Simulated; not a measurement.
# Static equation of state of random diamond-structure alloy of Si and Ge (64 atoms)

The cell holds 64 atoms: 33 Si and 31 Ge. Its edges and angles: a = 11.207 Å, b = 11.213 Å, c = 11.215 Å, α = 90.0°, β = 90.0°, γ = 90.0°. It derives from Si (diamond-structure) and Ge, repeated 2×2×2. The starting structure: Diamond-structure Si, 2 x 2 x 2 conventional cells, 31 of 64 Si sites given to Ge at random (x = 0.484), lattice by Vegard's rule (a = 5.541 Å); minimised with a classical potential.

Calculated with an electronic-structure code: Kohn-Sham DFT, PBE, PAW (set soft_2), plane waves; cutoff 420 eV, Γ point, fermi-dirac smearing of 0.025 eV. Cell and atoms were relaxed first, to V0 = 22.021 Å³ an atom at a residual P0 = 0.006 GPa. The cell was then scaled evenly, and the atoms were relaxed at each volume.

| volume (Å³/atom) | pressure (GPa) |
| --- | --- |
| 19.819 | ? |
| 20.700 | 5.456 |
| 21.361 | 2.508 |
| 22.682 | -2.117 |
| 23.342 | -3.913 |

**Question.** Fit the third-order Birch–Murnaghan equation to the rows given and extrapolate to the withheld row.

**Working.**

Take the Eulerian strain f = ½[(V0/V)^(2/3) − 1] and the normalised pressure F = (P − P0) / [3f(1 + 2f)^(5/2)]. The third-order Birch–Murnaghan equation is then the line F = B0 + (3/2)B0(B′ − 4) f, so u = f and v = F.

```
      u = f  v = F (GPa)
  0.0210565      77.8137
  0.0102568      77.2875
-0.00975637      76.1984
 -0.0190505      75.5677
```

With n = 4: mean u = 6.2661e-4, mean v = 76.7168, Σ(u − ū)² = 0.0010051, Σ(u − ū)(v − v̄) = 0.055898. Slope b = 0.055898 / 0.0010051 = 55.613; intercept a = v̄ − b ū = 76.682.

So B0 = a = 76.7 GPa and B′ = 4 + 2b/(3a) = 4.48. At the withheld volume f = 0.03638, F = a + b f = 78.71 GPa, and P = P0 + 3f(1 + 2f)^(5/2) F.

Prediction at 19.819: 10.25 GPa. The run gave 10.19 GPa, so the fit is high by 0.061 GPa (0.60 % of the value).

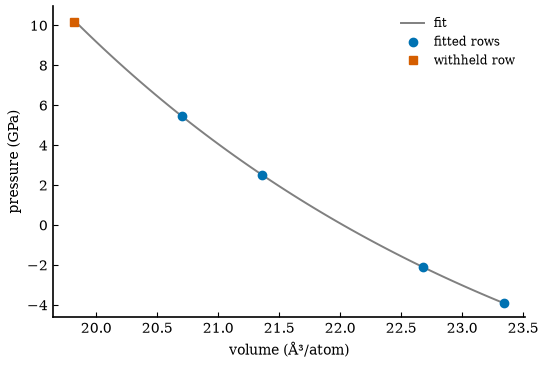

The fit, the rows that it rests on and the withheld row.

B′ = 4.5 lies in the range of 3 to 6 that is common for dense crystals. Among the rows given, the largest miss of the fit is at 23.342, by 0.0028 GPa (0.020 % of the range of the table).

Limits: Static cells at zero temperature; the cell shape is held. The program notes that the SCF threshold of these relaxations is loose for the stress. Only the Γ point is sampled, in a cell whose shortest periodic width is 11 Å.

Measured cost of this study's runs, whether or not they are used above (PBE, Si33Ge31, 64 atoms, k-mesh 1×1×1, cutoff 420 eV), all on 4 threads of Arm Neoverse V1, shared host:

| run | runs | wall time |
| --- | --- | --- |
| SCF and DOS | 1 | 20 s |
| relaxation of atoms | 5 | 25 to 28 s each |

[Logs are printed without paths, hosts, clocks, repeated set-up lines and the standing remarks that a program may print on its own settings, such as how far it seeks lower states.]

[Hosts, paths, dates, database ids (printed as entryN), source tags and the programs' standing remarks are cut or masked in the printed files.]
